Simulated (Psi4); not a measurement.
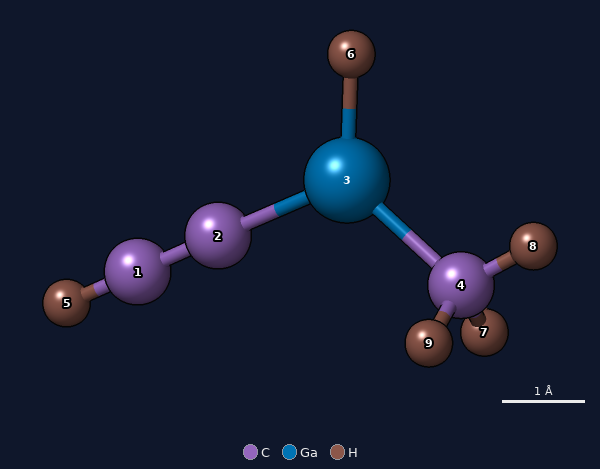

The structure (ball-and-stick view, seen at a tilt; atoms are numbered from 1 in the order of the input). Sticks mark near contacts.

## Single-point calculation, with input and output: C$_{3}$H$_{5}$Ga

- system: C$_{3}$H$_{5}$Ga, SMILES C#[C][GaH][CH3]
- method: MP2/def2-SVP, RHF (Psi4 1.11)

The geometry comes from this level: PBE0-D4/def2-TZVP.

**Input file (calc.dat)**
```
memory 1600 mb

molecule {
  C      2.83213254     1.54352830    -4.04155726
  C      1.79523982     1.40822391    -2.00840093
  Ga     0.13001316     1.15500061     1.21641671
  C     -1.95794524    -1.83775866     1.82623133
  H      3.74864971     1.66881714    -5.83188379
  H      0.55293386     3.36957065     3.12844160
  H     -0.85302237    -3.54739388     1.47795480
  H     -2.71213493    -1.90163140     3.74165773
  H     -3.53567758    -1.85854564     0.49132879
  units au
  symmetry c1
}

set globals {
  basis           def2-SVP
  num_frozen_docc 12
}

energy_value, wavefunction = energy('mp2', return_wfn=True)
```

Machine: 1 thread of Intel Xeon @ 2.90GHz (Ice Lake), 32 GiB of memory available, shared host.

Command:
```bash
psi4 -i calc.dat -o calc.out -n 1
```

**What the program printed**
```
Psi4 1.11 release

    SCF Algorithm Type (re)set to DF.

   => Loading Basis Set <=

    Name: DEF2-SVP
    Role: ORBITAL
    Keyword: BASIS

         ---------------------------------------------------------
                                   SCF
                              RHF Reference
                        1 Threads,   1525 MiB Core
         ---------------------------------------------------------

  ==> Geometry <==

    Molecular point group: c1
    Full point group: C1

    Geometry (in Bohr), charge = 0, multiplicity = 1:

       Center              X                  Y                   Z               Mass
    ------------   -----------------  -----------------  -----------------  -----------------
         C            2.484992030558     0.718808516468    -4.370649508512    12.000000000000
         C            1.448099310558     0.583504126468    -2.337493178512    12.000000000000
         GA          -0.217127349442     0.330280826468     0.887324461488    68.925573500000
         C           -2.305085749442    -2.662478443532     1.497139081488    12.000000000000
         H            3.401509200558     0.844097356468    -6.160976038512     1.007825032230
         H            0.205793350558     2.544850866468     2.799349351488     1.007825032230
         H           -1.200162879442    -4.372113663532     1.148862551488     1.007825032230
         H           -3.059275439442    -2.726351183532     3.412565481488     1.007825032230
         H           -3.882818089442    -2.683265423532     0.162236541488     1.007825032230

  Running in c1 symmetry.

  Rotational constants: A =      0.44315  B =      0.09217  C =      0.07739 [cm^-1]
  Rotational constants: A =  13285.38780  B =   2763.32985  C =   2320.19243 [MHz]
  Nuclear repulsion =  215.078574134211806

  Charge       = 0
  Multiplicity = 1
  Electrons    = 54
  Nalpha       = 27
  Nbeta        = 27

  ==> Algorithm <==

  SCF Algorithm Type is DF.
  DIIS enabled.
  MOM disabled.
  Fractional occupation disabled.
  Guess Type is SAD.
  Energy threshold   = 1.00e-08
  Density threshold  = 1.00e-08
  Integral threshold = 1.00e-12

  ==> Primary Basis <==

  Basis Set: DEF2-SVP
    Blend: DEF2-SVP
    Number of shells: 45
    Number of basis functions: 99
    Number of Cartesian functions: 105
    Spherical Harmonics?: true
    Max angular momentum: 2

   => Loading Basis Set <=

    Name: (DEF2-SVP AUX)
    Role: JKFIT
    Keyword: DF_BASIS_SCF

  ==> Integral Setup <==

  DFHelper Memory: AOs need 0.046 GiB; user supplied 1.118 GiB.
  SCF_SUBTYPE=INCORE selected. In-core MEM_DF algorithm will be used.
  Using in-core AOs.

  ==> MemDFJK: Density-Fitted J/K Matrices <==

    J tasked:                   Yes
    K tasked:                   Yes
    wK tasked:                   No
    Memory [MiB]:              1144
    Algorithm:                 Core
    Schwarz Cutoff:           1E-12
    Mask sparsity (%):       3.8772
    Fitting Condition:        1E-10

   => Auxiliary Basis Set <=

  Basis Set: (DEF2-SVP AUX)
    Blend: DEF2-UNIVERSAL-JKFIT
    Number of shells: 165
    Number of basis functions: 581
    Number of Cartesian functions: 738
    Spherical Harmonics?: true
    Max angular momentum: 5

  Minimum eigenvalue in the overlap matrix is 8.1041743088E-04.
  Reciprocal condition number of the overlap matrix is 1.5176951800E-04.
    Using symmetric orthogonalization.

  ==> Pre-Iterations <==

  SCF Guess: Superposition of Atomic Densities via on-the-fly atomic UHF (no occupation information).

   -------------------------
    Irrep   Nso     Nmo
   -------------------------
     A         99      99
   -------------------------
    Total      99      99
   -------------------------

  ==> Iterations <==

                           Total Energy        Delta E     RMS |[F,P]|

   @DF-RHF iter SAD: -2034.34580615731056   -2.03435e+03   0.00000e+00
   @DF-RHF iter   1: -2037.93428963756242   -3.58848e+00   2.29418e-02 ADIIS/DIIS
   @DF-RHF iter   2: -2038.12214048620694   -1.87851e-01   2.61412e-02 ADIIS/DIIS
   @DF-RHF iter   3: -2039.35895711721901   -1.23682e+00   1.07449e-03 ADIIS/DIIS
   @DF-RHF iter   4: -2039.36538297170500   -6.42585e-03   2.33124e-04 ADIIS/DIIS
   @DF-RHF iter   5: -2039.36576070828937   -3.77737e-04   1.12826e-04 ADIIS/DIIS
   @DF-RHF iter   6: -2039.36583833021905   -7.76219e-05   2.44737e-05 DIIS
   @DF-RHF iter   7: -2039.36584473153266   -6.40131e-06   8.85665e-06 DIIS
   @DF-RHF iter   8: -2039.36584568839089   -9.56858e-07   3.27791e-06 DIIS
   @DF-RHF iter   9: -2039.36584599011962   -3.01729e-07   1.68077e-06 DIIS
   @DF-RHF iter  10: -2039.36584610180262   -1.11683e-07   6.78730e-07 DIIS
   @DF-RHF iter  11: -2039.36584611880357   -1.70010e-08   1.77038e-07 DIIS
   @DF-RHF iter  12: -2039.36584611979492   -9.91349e-10   4.08591e-08 DIIS
   @DF-RHF iter  13: -2039.36584611982971   -3.47882e-11   9.28687e-09 DIIS
  Energy and wave function converged.

  ==> Post-Iterations <==

    Orbital Energies [Eh]
    ---------------------

    Doubly Occupied:

       1A   -378.784663     2A    -48.154234     3A    -42.496662
       4A    -42.492925     5A    -42.492494     6A    -11.234961
       7A    -11.212407     8A    -11.210559     9A     -6.393999
      10A     -4.493478    11A     -4.486385    12A     -4.485049
      13A     -1.205122    14A     -1.200466    15A     -1.198955
      16A     -1.196857    17A     -1.194521    18A     -0.995750
      19A     -0.916001    20A     -0.722940    21A     -0.614724
      22A     -0.553873    23A     -0.547204    24A     -0.466927
      25A     -0.426273    26A     -0.395821    27A     -0.381782

    Virtual:

      28A      0.051789    29A      0.136278    30A      0.164217
      31A      0.190260    32A      0.213320    33A      0.219041
      34A      0.239775    35A      0.252381    36A      0.259389
      37A      0.275721    38A      0.312330    39A      0.424247
      40A      0.448076    41A      0.451382    42A      0.496221
      43A      0.517200    44A      0.586531    45A      0.626336
      46A      0.637698    47A      0.687395    48A      0.734773
      49A      0.738482    50A      0.760086    51A      0.766676
      52A      0.796691    53A      0.850252    54A      0.891184
      55A      0.915374    56A      0.918962    57A      0.938149
      58A      0.969421    59A      1.008659    60A      1.093893
      61A      1.128037    62A      1.167844    63A      1.295082
      64A      1.471774    65A      1.513241    66A      1.530924
      67A      1.610698    68A      1.659623    69A      1.810038
      70A      1.811710    71A      1.825741    72A      1.868295
      73A      1.918361    74A      2.008297    75A      2.033380
      76A      2.070562    77A      2.113325    78A      2.125650
      79A      2.172196    80A      2.224306    81A      2.255300
      82A      2.264815    83A      2.322732    84A      2.342970
      85A      2.453458    86A      2.460769    87A      2.472871
      88A      2.526472    89A      2.685055    90A      2.747704
      91A      2.768373    92A      2.831355    93A      3.057746
      94A      3.060964    95A      3.084108    96A      3.118877
      97A      3.286664    98A      3.287382    99A      4.059370

    Final Occupation by Irrep:
              A
    DOCC [    27 ]
    NA   [    27 ]
    NB   [    27 ]

  @DF-RHF Final Energy: -2039.36584611982971

   => Energetics <=

    Nuclear Repulsion Energy =            215.0785741342118058
    One-Electron Energy =               -3268.9787846478179745
    Two-Electron Energy =                1014.5343643937762863
    Total Energy =                      -2039.3658461198297118

Computation Completed

Properties will be evaluated at   0.000000,   0.000000,   0.000000 [a0]

Properties computed using the SCF density matrix

 Multipole Moments:

 ------------------------------------------------------------------------------------
     Multipole            Electronic (a.u.)      Nuclear  (a.u.)        Total (a.u.)
 ------------------------------------------------------------------------------------

 L = 1.  Multiply by 2.5417464519 to convert [e a0] to [Debye]
 Dipole X            :          1.3846211           -1.4978681           -0.1132470
 Dipole Y            :          4.1099166           -4.3150712           -0.2051547
 Dipole Z            :          2.3743541           -2.3969254           -0.0225714
 Magnitude           :                                                    0.2354205

 ------------------------------------------------------------------------------------

	total time  =          1 seconds =       0.02 minutes

  //>>>>>>>>>>>>>>>>>>>>>>>>>>>>>>>>>>>//
  //               DFMP2               //
  //<<<<<<<<<<<<<<<<<<<<<<<<<<<<<<<<<<<//

   => Loading Basis Set <=

    Name: (DEF2-SVP AUX)
    Role: RIFIT
    Keyword: DF_BASIS_MP2

	 --------------------------------------------------------
	                          DF-MP2
	      2nd-Order Density-Fitted Moller-Plesset Theory
	              RMP2 Wavefunction,   1 Threads

	 --------------------------------------------------------

   => Auxiliary Basis Set <=

  Basis Set: (DEF2-SVP AUX)
    Blend: DEF2-SVP-RI
    Number of shells: 111
    Number of basis functions: 341
    Number of Cartesian functions: 404
    Spherical Harmonics?: true
    Max angular momentum: 4

	 --------------------------------------------------------
	                 NBF =    99, NAUX =   341
	 --------------------------------------------------------
	   CLASS    FOCC     OCC    AOCC    AVIR     VIR    FVIR
	   PAIRS      12      27      15      72      72       0
	 --------------------------------------------------------

	-----------------------------------------------------------
	 ==================> DF-MP2 Energies <====================
	-----------------------------------------------------------
	 Reference Energy          =   -2039.3658461198297118 [Eh]
	 Singles Energy            =      -0.0000000000000000 [Eh]
	 Same-Spin Energy          =      -0.1605990838788836 [Eh]
	 Opposite-Spin Energy      =      -0.4464558042472575 [Eh]
	 Correlation Energy        =      -0.6070548881261412 [Eh]
	 Total Energy              =   -2039.9729010079558975 [Eh]
	-----------------------------------------------------------
	 ================> DF-SCS-MP2 Energies <==================
	-----------------------------------------------------------
	 SCS Same-Spin Scale       =       0.3333333333333333 [-]
	 SCS Opposite-Spin Scale   =       1.2000000000000000 [-]
	 SCS Same-Spin Energy      =      -0.0535330279596279 [Eh]
	 SCS Opposite-Spin Energy  =      -0.5357469650967089 [Eh]
	 SCS Correlation Energy    =      -0.5892799930563368 [Eh]
	 SCS Total Energy          =   -2039.9551261128860915 [Eh]
	-----------------------------------------------------------

	total time  =          0 seconds =       0.00 minutes

    Psi4 run time: 0:00:01.66
```

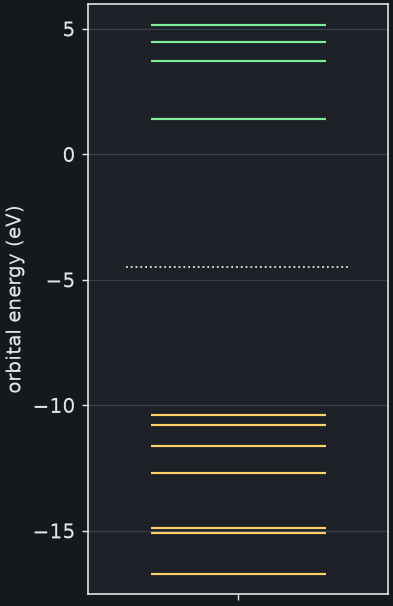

Orbital energies near the frontier (SCF reference); the dotted line parts filled from empty levels, and levels within 0.02 eV of each other stand side by side. Highest filled −10.39 eV, lowest empty 1.41 eV, 11.80 eV apart.

**Key numbers**

```csv
quantity,value
outcome,converged
total energy,−2039.972901 hartree
SCF energy,−2039.365846 hartree
MP2 energy,−2039.972901 hartree
correlation energy,−0.607055 hartree
basis functions,99
HOMO of the SCF reference,−10.39 eV
LUMO of the SCF reference,1.41 eV
wall time,2.6 s
peak memory,0.25 GiB
```
